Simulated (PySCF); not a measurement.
## Atomic calculation for He⁺

- system: He⁺, configuration 1s1, multiplicity 2.
- method: unrestricted HF, STO-3G, non-relativistic, point nucleus (PySCF)

Input:
```python
from pyscf import gto, scf, dft, mp, cc
import basis_set_exchange as bse
mol = gto.M(atom="He 0 0 0", charge=1, spin=1, symmetry="D2h",
            basis=gto.basis.parse(bse.get_basis("STO-3G", elements=["He"], fmt="nwchem", header=False)))
mf = scf.UHF(mol)
mf.irrep_nelec = {'Ag': (1, 0)}
mf.kernel()
```

The script is an equivalent of what the driver set up; the driver started from orbitals of its own, so the log can be shorter than this script's would be, and it computed the properties (radii, ⟨L²⟩, response) afterwards. It held the occupations shell by shell, which the script's counts by irreducible representation don't always enforce.

Launched within a batch (the task file carries these settings):
```bash
OMP_NUM_THREADS=1 python <driver script> TASK.json OUT
```

Output (extracts):
```
damping factor = 0
level_shift factor = 0
DIIS = <class 'pyscf.scf.diis.CDIIS'>
diis_start_cycle = 1
diis_space = 10
diis_damp = 0
SCF conv_tol = 1e-09
SCF conv_tol_grad = None
number electrons alpha = 1  beta = 0
cycle= 1 E= -1.93174844831773  delta_E=    0  |g|=    0  |ddm|=    0
converged SCF energy = -1.93174844831773  <S^2> = 0.75  2S+1 = 2
```

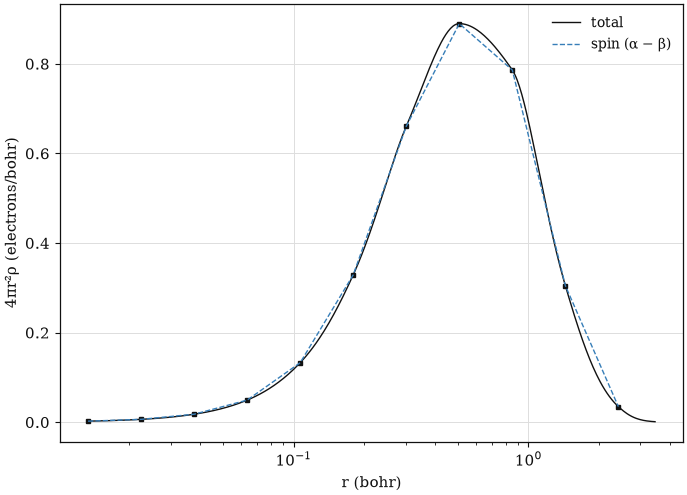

Figure 1. Spherically averaged radial density 4πr²ρ of the mean field and its spin part; markers are the stored points, which are sparse, and the line is a monotone interpolation between them. The largest stored value is 0.890 electrons/bohr at r = 0.51 bohr. Root-mean-square radii of the shells: 1s 1.02 bohr.

What the run reported:

```tsv
quantity	value
outcome	converged
total energy	−1.931748 hartree
kinetic energy	1.411763 hartree
−E/T (1 by the virial theorem at the basis-set limit)	1.3683
⟨S²⟩	0.750
SCF iterations	1
hardware	1 thread of Arm Neoverse V1, 23 GiB of memory available, shared host
```

What is odd here:

The input is odd on purpose: minimal basis. The program ran to the end. Its numbers are those of this setting; this run alone doesn't show how far the oddity moves them.

Time and hardware: the PySCF run behind this took 0.02 s of wall time on one thread of Arm Neoverse V1. The machine was shared with other jobs, which can slow a run. Work shared with other runs, such as the integrals, isn't counted.
